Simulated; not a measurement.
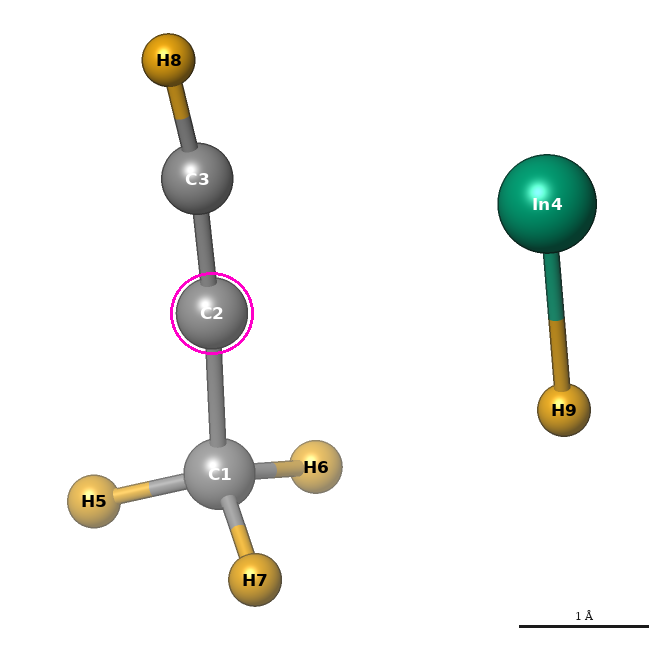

Orthographic view. Atoms fade into the background with distance from the viewer. Computed geometry: PBE0-D4/def2-TZVP optimisation.

Name the neighbours of the circled atom.

The circled atom is C2; it is bonded to C1, C3.

Of C1 and H7, which is nearer the viewer?

H7; the bond to C1 points away from the viewer, so it looks shorter than its 1.09 Å.

Which two atoms are farthest apart in space?

In4 and H5, 4.92 Å.

The PBE0-D4/def2-TZVP relaxation behind this (9 atoms in its input) took 46 s of wall time on 2 threads of Arm Neoverse V2. The host was shared with other jobs. The program was a development build.
